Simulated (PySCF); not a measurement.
## C7H14SSi: geometry relaxation

- system: C7H14SSi
- method: PBE0-D3(BJ)/def2-SVP geometry optimisation, gas phase (PySCF 2.14.0)

It belongs to a series of runs on one base structure; here: constitutional isomer.

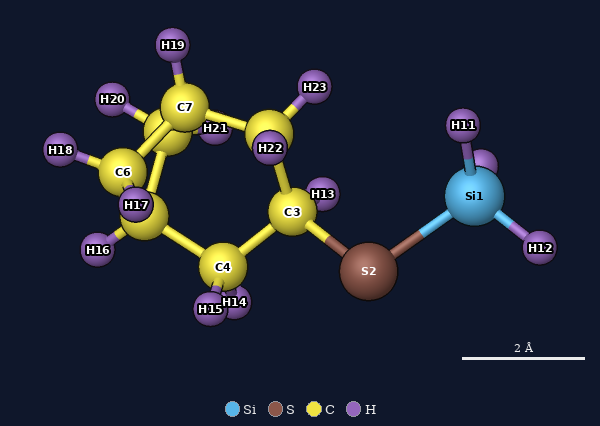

*The input geometry (ball-and-stick view, seen at a tilt; atoms are numbered from 1 in the order of the input).*

Results in brief:

| quantity | value |
| --- | --- |
| outcome | converged |
| total energy | −961.872328 hartree |
| dipole moment | 1.75 D |
| point group | C1 |
| hardware | 1 CPU thread, shared host |
| wall time | 3.6 min |
| peak memory | 1 GiB |

Input file:
```
{"job": {"xc": "PBE0", "basis": "def2-SVP", "d3": "d3bj", "grid": 1, "shake": 0.01, "kind": "geom"}, "charge": 0, "multiplicity": 1}
Si     3.632900     0.233360     0.550740
S      2.130170    -1.272100     0.314010
C      0.669930    -0.310520    -0.313120
C     -0.322070    -1.288680    -0.845610
C     -1.750210    -0.672030    -0.813050
C     -2.136470    -0.404830     0.659180
C     -1.337740     0.901020     0.532030
C     -1.643450     0.865400    -0.977870
C      0.130520     0.621540     0.801010
H      3.564650     1.086270    -0.643380
H      3.308240     1.061850     1.735700
H      4.856460    -0.482880     0.688460
H      1.047900     0.302380    -1.140680
H     -0.100810    -1.574900    -1.852810
H     -0.355330    -2.208250    -0.232840
H     -2.448880    -1.202610    -1.422020
H     -1.776930    -1.116940     1.396410
H     -3.210080    -0.240710     0.796580
H     -1.689810     1.757710     1.108290
H     -2.654530     1.304610    -1.191440
H     -0.933210     1.256760    -1.670850
H      0.249250     0.124010     1.752340
H      0.717160     1.555990     0.771760
```

The first line tells a small driver script what to run in PySCF; the rest is the geometry in Å.

Launch command:
```bash
OMP_NUM_THREADS=1 python <driver script> task.json out
```

Output:
```
step   0  E = -961.86266453  max force = 0.038958
step   1  E = -961.87195659  max force = 0.005852
step   2  E = -961.87229435  max force = 0.001507
step   3  E = -961.87232301  max force = 0.000325
step   4  E = -961.87232831  max force = 0.000265
optimisation converged
```

Trajectory as extended XYZ (Å, eV, eV/Å), 5 frames, from step=0 to step=4:
```
23
Properties=species:S:1:pos:R:3:forces:R:3 step=0 energy=-26173.61626
Si    3.6329    0.2334    0.5507   -1.7281   0.1993   0.0151
S     2.1302   -1.2721    0.3140   -0.0633  -0.2754  -0.2295
C     0.6699   -0.3105   -0.3131    1.3010   0.5132   0.9325
C    -0.3221   -1.2887   -0.8456   -2.0033  -0.3159   0.7053
C    -1.7502   -0.6720   -0.8131    1.2102   0.6735   0.8730
C    -2.1365   -0.4048    0.6592    0.1388   0.1529  -0.4738
C    -1.3377    0.9010    0.5320   -0.1589   0.1118   0.0955
C    -1.6435    0.8654   -0.9779   -1.7669  -0.3180   0.5586
C     0.1305    0.6215    0.8010   -0.0311  -0.0198  -1.3982
H     3.5646    1.0863   -0.6434    0.2138   0.3640  -0.3957
H     3.3082    1.0618    1.7357    0.2210   0.2204   0.2213
H     4.8565   -0.4829    0.6885    1.2480  -0.5415   0.1587
H     1.0479    0.3024   -1.1407    0.0024   0.0999  -0.0641
H    -0.1008   -1.5749   -1.8528    0.5011  -0.3343  -0.9779
H    -0.3553   -2.2083   -0.2328    0.1257   0.0218  -0.0980
H    -2.4489   -1.2026   -1.4220   -0.6391  -0.6591  -0.7387
H    -1.7769   -1.1169    1.3964    0.0741  -0.4137   0.4052
H    -3.2101   -0.2407    0.7966   -0.1696   0.0709  -0.0265
H    -1.6898    1.7577    1.1083   -0.1056   0.3230   0.1595
H    -2.6545    1.3046   -1.1914    0.6638  -0.2129   0.1147
H    -0.9332    1.2568   -1.6708    0.8086   0.5339  -0.8183
H     0.2492    0.1240    1.7523    0.1493  -0.0977   0.7373
H     0.7172    1.5560    0.7718    0.0081  -0.0962   0.2439
23
Properties=species:S:1:pos:R:3:forces:R:3 step=1 energy=-26173.86911
Si    3.2159    0.4054    0.2915    0.2654  -0.1415   0.0358
S     1.7908   -1.1753    0.0825   -0.0199   0.1302   0.0542
C     0.2986   -0.2038   -0.3648   -0.2412  -0.0906  -0.1631
C    -0.7775   -1.1792   -0.8808    0.1735   0.1320  -0.2003
C    -2.1602   -0.5318   -0.8055   -0.2927  -0.2021  -0.2073
C    -2.5248   -0.2769    0.6684   -0.0059  -0.0450   0.1014
C    -1.7074    1.0231    0.5449   -0.0460   0.0252   0.0164
C    -2.0781    1.0042   -0.9565    0.3009   0.1086  -0.2099
C    -0.2277    0.7005    0.7561    0.1167  -0.1020   0.1892
H     3.2215    1.2838   -0.9182   -0.0461   0.0093  -0.0178
H     3.0266    1.2663    1.4965   -0.0986   0.0202   0.0192
H     4.5366   -0.2823    0.4327   -0.0464   0.0372  -0.0411
H     0.5879    0.4390   -1.2123    0.0029  -0.0454   0.0420
H    -0.5263   -1.4728   -1.9177   -0.0238   0.0466   0.1546
H    -0.7765   -2.1048   -0.2848   -0.0133  -0.0597   0.0543
H    -2.8888   -1.0806   -1.4363    0.1617   0.1216   0.1529
H    -2.1957   -1.0189    1.4165   -0.0259   0.0176  -0.0259
H    -3.5993   -0.0785    0.8022    0.0188   0.0050  -0.0242
H    -2.0202    1.8907    1.1459    0.0221   0.0010   0.0145
H    -3.0690    1.4473   -1.1264   -0.0393  -0.0230   0.0003
H    -1.3677    1.4330   -1.6935   -0.1751  -0.0764   0.1651
H    -0.0981    0.2004    1.7360   -0.0080   0.0974  -0.1297
H     0.3741    1.6226    0.7887    0.0201   0.0339   0.0194
23
Properties=species:S:1:pos:R:3:forces:R:3 step=2 energy=-26173.87830
Si    3.2289    0.4000    0.2932    0.0677  -0.0201   0.0150
S     1.7888   -1.1675    0.0900   -0.0082   0.0028   0.0245
C     0.2932   -0.2026   -0.3655   -0.0775  -0.0260  -0.0403
C    -0.7774   -1.1779   -0.8821    0.0735   0.0193   0.0007
C    -2.1628   -0.5341   -0.8081   -0.0594  -0.0322  -0.0271
C    -2.5274   -0.2779    0.6676    0.0292  -0.0006   0.0182
C    -1.7077    1.0229    0.5457   -0.0365  -0.0019  -0.0082
C    -2.0746    1.0027   -0.9584    0.0548   0.0381  -0.0319
C    -0.2265    0.7027    0.7582    0.0276  -0.0209   0.0214
H     3.2146    1.2783   -0.9179   -0.0084   0.0085  -0.0010
H     3.0176    1.2614    1.4970   -0.0254   0.0014  -0.0064
H     4.5512   -0.2799    0.4244   -0.0200   0.0076  -0.0181
H     0.5843    0.4368   -1.2128    0.0168   0.0038   0.0103
H    -0.5229   -1.4704   -1.9137   -0.0046   0.0035   0.0182
H    -0.7771   -2.1044   -0.2830   -0.0036  -0.0026   0.0027
H    -2.8872   -1.0789   -1.4347    0.0238   0.0172   0.0225
H    -2.2030   -1.0208    1.4153   -0.0082  -0.0023  -0.0035
H    -3.6014   -0.0772    0.7970   -0.0003   0.0111  -0.0106
H    -2.0196    1.8906    1.1469    0.0020  -0.0010   0.0018
H    -3.0676    1.4426   -1.1300   -0.0100  -0.0072   0.0100
H    -1.3689    1.4311   -1.6899   -0.0300  -0.0080   0.0212
H    -0.0950    0.2077    1.7351    0.0010   0.0117  -0.0114
H     0.3753    1.6263    0.7905   -0.0043  -0.0021  -0.0079
23
Properties=species:S:1:pos:R:3:forces:R:3 step=3 energy=-26173.87908
Si    3.2310    0.3986    0.2918    0.0034   0.0036   0.0009
S     1.7876   -1.1678    0.1005    0.0021  -0.0130   0.0138
C     0.2929   -0.2037   -0.3615   -0.0167  -0.0021  -0.0139
C    -0.7744   -1.1785   -0.8797    0.0091   0.0081   0.0134
C    -2.1610   -0.5343   -0.8099    0.0026   0.0032   0.0050
C    -2.5285   -0.2774    0.6652    0.0122   0.0010   0.0010
C    -1.7089    1.0231    0.5450   -0.0091  -0.0031  -0.0011
C    -2.0726    1.0035   -0.9597    0.0039   0.0001   0.0067
C    -0.2276    0.7025    0.7605   -0.0007   0.0015  -0.0015
H     3.2041    1.2765   -0.9199   -0.0012   0.0022   0.0016
H     3.0167    1.2614    1.4942   -0.0005   0.0007  -0.0025
H     4.5543   -0.2780    0.4125    0.0006   0.0000  -0.0048
H     0.5890    0.4351   -1.2074    0.0075   0.0056   0.0029
H    -0.5170   -1.4719   -1.9094   -0.0016  -0.0053  -0.0075
H    -0.7765   -2.1046   -0.2795   -0.0032   0.0032  -0.0018
H    -2.8835   -1.0784   -1.4366   -0.0058  -0.0080  -0.0082
H    -2.2079   -1.0211    1.4134   -0.0044  -0.0005   0.0020
H    -3.6026   -0.0745    0.7902   -0.0023   0.0036  -0.0045
H    -2.0220    1.8907    1.1459    0.0024  -0.0004   0.0022
H    -3.0668    1.4414   -1.1310   -0.0021  -0.0061   0.0052
H    -1.3683    1.4334   -1.6894    0.0054   0.0062  -0.0099
H    -0.0975    0.2094    1.7378    0.0012  -0.0005   0.0075
H     0.3743    1.6260    0.7920   -0.0026   0.0004  -0.0067
23
Properties=species:S:1:pos:R:3:forces:R:3 step=4 energy=-26173.87923
Si    3.2321    0.3989    0.2897   -0.0136   0.0047  -0.0046
S     1.7872   -1.1682    0.1115    0.0012  -0.0050   0.0074
C     0.2932   -0.2044   -0.3562    0.0079   0.0024  -0.0034
C    -0.7720   -1.1790   -0.8768   -0.0079   0.0005   0.0044
C    -2.1589   -0.5347   -0.8116    0.0110   0.0101   0.0089
C    -2.5307   -0.2774    0.6623    0.0011  -0.0002  -0.0039
C    -1.7108    1.0228    0.5446    0.0009  -0.0019  -0.0004
C    -2.0701    1.0033   -0.9610   -0.0086  -0.0055   0.0076
C    -0.2299    0.7027    0.7639   -0.0066   0.0011  -0.0027
H     3.1948    1.2747   -0.9234   -0.0006  -0.0011   0.0007
H     3.0229    1.2646    1.4907    0.0064   0.0000   0.0008
H     4.5568   -0.2759    0.4008    0.0053  -0.0004   0.0014
H     0.5932    0.4341   -1.2010    0.0014   0.0022   0.0015
H    -0.5120   -1.4735   -1.9056    0.0009  -0.0043  -0.0055
H    -0.7769   -2.1046   -0.2760    0.0007   0.0010  -0.0005
H    -2.8795   -1.0791   -1.4404   -0.0057  -0.0069  -0.0080
H    -2.2140   -1.0214    1.4119   -0.0019   0.0002   0.0026
H    -3.6053   -0.0733    0.7826   -0.0007   0.0006  -0.0005
H    -2.0253    1.8903    1.1448    0.0013  -0.0003   0.0012
H    -3.0648    1.4396   -1.1336    0.0002  -0.0013   0.0006
H    -1.3650    1.4344   -1.6892    0.0064   0.0041  -0.0088
H    -0.1017    0.2111    1.7423    0.0017  -0.0009   0.0051
H     0.3716    1.6265    0.7950   -0.0009   0.0009  -0.0039
```

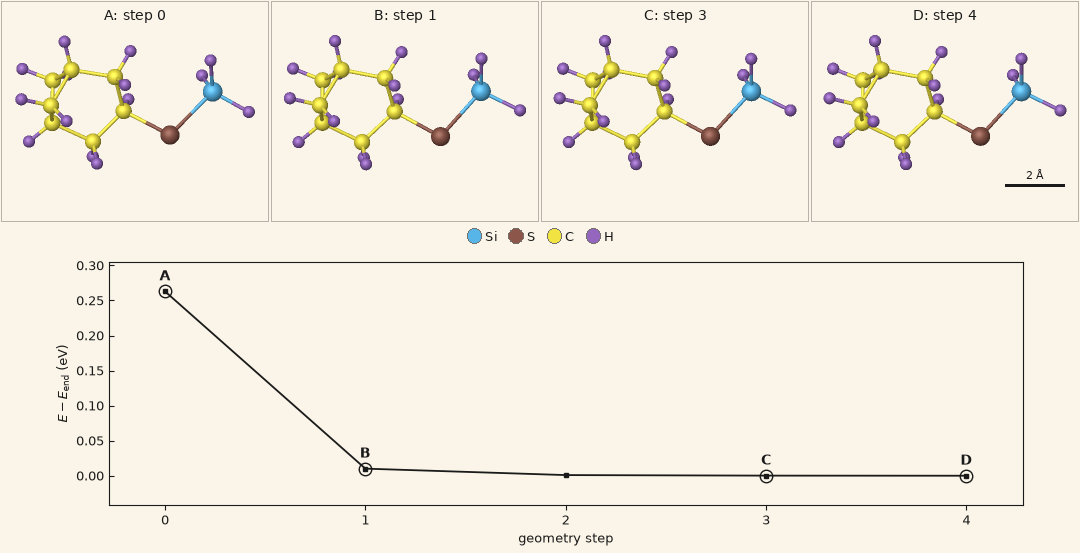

*Frames of the relaxation (ball-and-stick view, seen at a tilt) above the curves, on which the letters mark them (steps are counted from 0).*

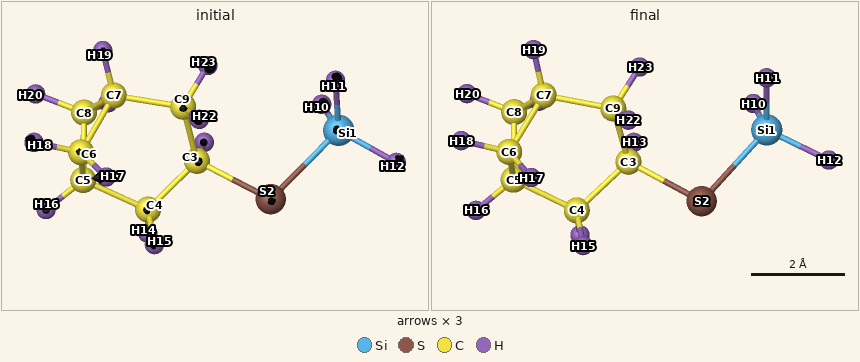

*Before (left) and after (right) the relaxation, at one scale (ball-and-stick view, seen at a tilt). The black arrows give the displacements, magnified 3 times.*

Over 4 geometry steps the energy falls by 0.263 eV. Largest force component: 2 eV/Å at the start, 0.014 eV/Å at the end. The atom that moves furthest after the best rigid fit is H23 (0.12 Å). By element the largest moves are H 0.12 Å, Si 0.06 Å, C 0.06 Å, S 0.06 Å. Distances before and after: Si1–H12 1.424 → 1.491 Å, C3–C4 1.491 → 1.535 Å, C4–H14 1.070 → 1.101 Å, Si1–H10 1.469 → 1.497 Å. Among the angles that change: S2–Si1–H11 109.1° → 113.4°, H22–C9–H23 110.8° → 106.6°, H11–Si1–H12 113.1° → 109.1°. (Atoms are counted from 1 in the order of the input.)

Hardware: one thread of Arm Neoverse N1. The machine was shared with other jobs.
